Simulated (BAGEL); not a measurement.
# MRCI(7,5)/6-31G(d) (density fitting with cc-pvqz-jkfit, spherical functions) run of HSe (SMILES [SeH])

Aim: the energy change on altering one bond length of HSe at MRCI(7,5)/6-31G* (density fitting with cc-pvqz-jkfit, spherical functions), from 2 runs. 

The calculation is run with BAGEL 1.2.2.

4 further runs of the same task are left out: 4 set aside as unsound or not needed.

## Step 1: The structure to begin with

The species is HSe (2 atoms), meant as a doublet with charge 0. As SMILES, `[SeH]`. The shape is that of a PBE0-D4/def2-TZVP optimisation.

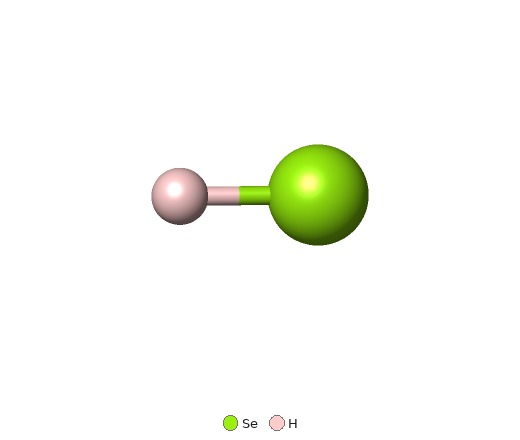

Viewed from a chosen angle; selenium green, hydrogen pink.

## Step 2: The energy at MRCI(7,5)/6-31G(d) (density fitting with cc-pvqz-jkfit, spherical functions)

File input.json:

```json
{ "bagel" : [

{
  "title" : "molecule",
  "basis" : "6-31gs.json",
  "df_basis" : "cc-pvqz-jkfit",
  "angstrom" : true,
  "geometry" : [
    { "atom" : "Se", "xyz" : [   -0.624700,    0.225700,   -0.315900 ] },
    { "atom" : "H", "xyz" : [    0.624700,   -0.225700,    0.315900 ] }
  ]
},
{
  "title" : "hf",
  "charge" : 1
},
{
  "title" : "casscf",
  "nstate" : 1,
  "nact" : 5,
  "nclosed" : 14,
  "charge" : 0,
  "nspin" : 1,
  "maxiter" : 200,
  "natocc" : true
},
{
  "title" : "print",
  "file" : "orbitals.molden",
  "orbitals" : true
},
{
  "title" : "smith",
  "method" : "mrci",
  "ncore" : 9
}

]}
```

The basis set 6-31G* is read from a file made from the Basis Set Exchange's data (not shown).

On the command line:

```console
BAGEL_NUM_THREADS=1 BAGEL input.json > input.out
```

Standard output:

```text
* using 1 threads per process

  ===============================================================
  ===============================================================

  *** Geometry ***

  { "atom" : "Se", "xyz" : [     -1.180512,      0.426511,     -0.596964 ] },
  { "atom" : "H", "xyz" : [      1.180512,     -0.426511,      0.596964 ] },

  Number of auxiliary basis functions:      269

  Since a DF basis is specified, we compute 2- and 3-index integrals:
    o Being stored without compression. Storage requirement is 0.002 GB

  Number of basis functions:       34
  Number of electrons      :       35

    * METHOD: MOLECULE                             0.05

  *** RHF ***

  === Nuclear Repulsion ===
    12.2308907978

      * DIIS with orbital gradients will be used.

  === RHF iteration (6-31gs.json) ===
      0      -2399.66689284          0.01046678           0.01
      1      -2399.69844107          0.00401111           0.01
      2      -2399.69946626          0.00113302           0.01
      3      -2399.69958929          0.00016744           0.01
      4      -2399.69959580          0.00003803           0.01
      5      -2399.69959609          0.00000458           0.01
      6      -2399.69959610          0.00000082           0.01
      7      -2399.69959610          0.00000009           0.01
      8      -2399.69959610          0.00000001           0.01
      9      -2399.69959610          0.00000000           0.01
    * SCF iteration converged.

    * Permanent dipole moment:
           (   -0.409368,     0.147902,    -0.207011) a.u.

    * METHOD: HF                                   0.14

  ---------------------------
      CASSCF calculation
  ---------------------------

    * nstate   :      1
    * nclosed  :     14
    * nact     :      5
    * nvirt    :     15
  === CASSCF iteration (6-31gs.json) ===

    * Using the second-order algorithm

      0  0     -2400.09485223     1.85e-02      0.00

      1  0     -2400.11568203     1.57e-03      0.03

      2  0     -2400.11616550     1.72e-04      0.03

      3  0     -2400.11619821     6.47e-05      0.03

      4  0     -2400.11620411     3.03e-05      0.03

      5  0     -2400.11620523     1.39e-05      0.03

      6  0     -2400.11620544     6.20e-06      0.03

      7  0     -2400.11620548     2.74e-06      0.03

      8  0     -2400.11620549     1.20e-06      0.03

      9  0     -2400.11620549     5.25e-07      0.03

     10  0     -2400.11620549     2.29e-07      0.03

     11  0     -2400.11620549     1.00e-07      0.03

     12  0     -2400.11620549     4.36e-08      0.03

     13  0     -2400.11620549     1.90e-08      0.03

     14  0     -2400.11620549     8.35e-09      0.03

    * Second-order optimization converged. *

     guess   0:   closed 111..                open ...1.

  === FCI iteration ===

      0  0     -2400.09636342     2.17e-02      0.00
      1  0     -2400.11598314     2.20e-03      0.00
      2  0     -2400.11619615     4.33e-04      0.00
      3  0     -2400.11620526     6.88e-05      0.00
      4  0     -2400.11620548     8.36e-06      0.00
      5  0     -2400.11620549     1.94e-06      0.00
      6  0     -2400.11620549     1.47e-07      0.00
      7  0     -2400.11620549     1.36e-08      0.00
      8  0     -2400.11620549     8.57e-10      0.00
      9  0 *   -2400.11620549     2.01e-15      0.00

     * ci vector, state   0, <S^2> = 0.7500
       222a.    -0.9912918788
       22.a2    -0.1203444459

    * METHOD: CASSCF                               0.46

    * METHOD: PRINT                                0.00

  === SMITH program ===

    * freezing 9 orbitals
    * XMS rotation is only appropriate for CASPT2, and will not be used with mrci

    * Approximate memory requirement for SMITH calulation per MPI process:
      o Storage requirement for T-amplitude, lambda, and residual is 0.00 GB
      o Storage requirement for MO integrals is 0.00 GB
    * Calculating and saving rdm4

    * Zeroth order energy : state  0       -3.7420246632

      ---- iteration ----

        0   0 -2400.32804616     0.03686553      0.37
        1   0 -2400.33186242     0.00870587      0.36
        2   0 -2400.33204827     0.00101914      0.36
        3   0 -2400.33205606     0.00030195      0.36
        4   0 -2400.33205663     0.00007077      0.37
        5   0 -2400.33205667     0.00002129      0.37
        6   0 -2400.33205668     0.00000412      0.37
        7   0 -2400.33205668     0.00000111      0.37
        8   0 -2400.33205668     0.00000018      0.37

      -------------------

        0   0 -2400.34338030     0.00000000      0.00

    * METHOD: SMITH                                3.37

  ===============================================================
```

Run time: 4.5 s. Hardware: 1 thread of Intel Xeon Platinum 8488C (Sapphire Rapids), shared host; peak memory 0.081 GiB.

## Step 3: The distorted shape

File job.json:

```json
{ "bagel" : [

{
  "title" : "molecule",
  "basis" : "6-31gs.json",
  "df_basis" : "cc-pvqz-jkfit",
  "angstrom" : true,
  "geometry" : [
    { "atom" : "Se", "xyz" : [   -0.812122,    0.293414,   -0.410676 ] },
    { "atom" : "H", "xyz" : [    0.624700,   -0.225700,    0.315900 ] }
  ]
},
{
  "title" : "hf",
  "charge" : 1
},
{
  "title" : "casscf",
  "nstate" : 1,
  "nact" : 5,
  "nclosed" : 14,
  "nspin" : 1,
  "maxiter" : 200,
  "natocc" : true
},
{
  "title" : "print",
  "file" : "orbitals.molden",
  "orbitals" : true
},
{
  "title" : "smith",
  "method" : "mrci",
  "ncore" : 9
}

]}
```

The basis set 6-31G* is read from a file made from the Basis Set Exchange's data (not shown).

On the command line:

```console
BAGEL_NUM_THREADS=1 BAGEL job.json > job.out
```

Standard output:

```text
* using 1 threads per process

  ===============================================================
  ===============================================================

  *** Geometry ***

  { "atom" : "Se", "xyz" : [     -1.534688,      0.554472,     -0.776065 ] },
  { "atom" : "H", "xyz" : [      1.180512,     -0.426511,      0.596964 ] },

  Number of auxiliary basis functions:      269

  Since a DF basis is specified, we compute 2- and 3-index integrals:
    o Being stored without compression. Storage requirement is 0.002 GB

  Number of basis functions:       34
  Number of electrons      :       35

    * METHOD: MOLECULE                             0.05

  *** RHF ***

  === Nuclear Repulsion ===
    10.6354692212

      * DIIS with orbital gradients will be used.

  === RHF iteration (6-31gs.json) ===
      0      -2399.65460184          0.00913714           0.01
      1      -2399.68308826          0.00395992           0.01
      2      -2399.68407316          0.00096208           0.01
      3      -2399.68419558          0.00016722           0.01
      4      -2399.68420292          0.00003306           0.01
      5      -2399.68420321          0.00000371           0.01
      6      -2399.68420321          0.00000078           0.01
      7      -2399.68420321          0.00000003           0.01
      8      -2399.68420321          0.00000001           0.01
    * SCF iteration converged.

    * Permanent dipole moment:
           (   -0.482906,     0.174471,    -0.244197) a.u.

    * METHOD: HF                                   0.14

  ---------------------------
      CASSCF calculation
  ---------------------------

    * nstate   :      1
    * nclosed  :     14
    * nact     :      5
    * nvirt    :     15
  === CASSCF iteration (6-31gs.json) ===

    * Using the second-order algorithm

      0  0     -2400.08598451     1.76e-02      0.00

      1  0     -2400.10574546     1.31e-03      0.03

      2  0     -2400.10590601     9.92e-05      0.03

      3  0     -2400.10591111     2.33e-05      0.03

      4  0     -2400.10591158     8.57e-06      0.03

      5  0     -2400.10591163     3.05e-06      0.03

      6  0     -2400.10591164     1.05e-06      0.03

      7  0     -2400.10591164     3.51e-07      0.03

      8  0     -2400.10591164     1.17e-07      0.03

      9  0     -2400.10591164     3.84e-08      0.03

     10  0     -2400.10591164     1.27e-08      0.03

     11  0     -2400.10591164     4.16e-09      0.03

    * Second-order optimization converged. *

     guess   0:   closed 111..                open ...1.

  === FCI iteration ===

      0  0     -2400.07929325     2.18e-02      0.00
      1  0     -2400.10551598     2.42e-03      0.00
      2  0     -2400.10587378     7.34e-04      0.00
      3  0     -2400.10591047     1.50e-04      0.00
      4  0     -2400.10591163     7.47e-06      0.00
      5  0     -2400.10591164     1.79e-06      0.00
      6  0     -2400.10591164     1.27e-07      0.00
      7  0     -2400.10591164     2.77e-09      0.00
      8  0     -2400.10591164     1.57e-10      0.00
      9  0 *   -2400.10591164     5.04e-15      0.00

     * ci vector, state   0, <S^2> = 0.7500
       222a.    -0.9840831685
       22.a2    -0.1659605744

    * METHOD: CASSCF                               0.36

    * METHOD: PRINT                                0.00

  === SMITH program ===

    * freezing 9 orbitals
    * XMS rotation is only appropriate for CASPT2, and will not be used with mrci

    * Approximate memory requirement for SMITH calulation per MPI process:
      o Storage requirement for T-amplitude, lambda, and residual is 0.00 GB
      o Storage requirement for MO integrals is 0.00 GB
    * Calculating and saving rdm4

    * Zeroth order energy : state  0       -3.6121080222

      ---- iteration ----

        0   0 -2400.31745242     0.03618408      0.38
        1   0 -2400.32112645     0.00830998      0.37
        2   0 -2400.32129785     0.00091581      0.37
        3   0 -2400.32130494     0.00030049      0.36
        4   0 -2400.32130548     0.00006604      0.36
        5   0 -2400.32130551     0.00001686      0.37
        6   0 -2400.32130551     0.00000373      0.37
        7   0 -2400.32130551     0.00000093      0.37

      -------------------

        0   0 -2400.33272429     0.00000000      0.00

    * METHOD: SMITH                                3.01

  ===============================================================
```

Wall time 3.9 s (1 thread of Intel Xeon Platinum 8488C (Sapphire Rapids), shared host); peak memory 0.08 GiB.

## Step 4: What came out

At MRCI(7,5)/6-31G* (density fitting with cc-pvqz-jkfit, spherical functions), 9 core orbitals frozen:

```
                                                          quantity           value
                                         first shape: total energy  -2400.33206 Eh
                                     distorted shape: total energy  -2400.32131 Eh
energy change with the Se1–H2 bond stretched from 1.471 to 1.692 Å        0.293 eV
```

With the Se1–H2 bond stretched from 1.471 to 1.692 Å the energy rises by 0.29 eV (28.2 kJ/mol). The first shape isn't relaxed at this level, so the change isn't measured from a minimum. With the Davidson correction the energy (first shape) is -2400.34338 Eh. With the Davidson correction the energy (distorted shape) is -2400.33272 Eh.
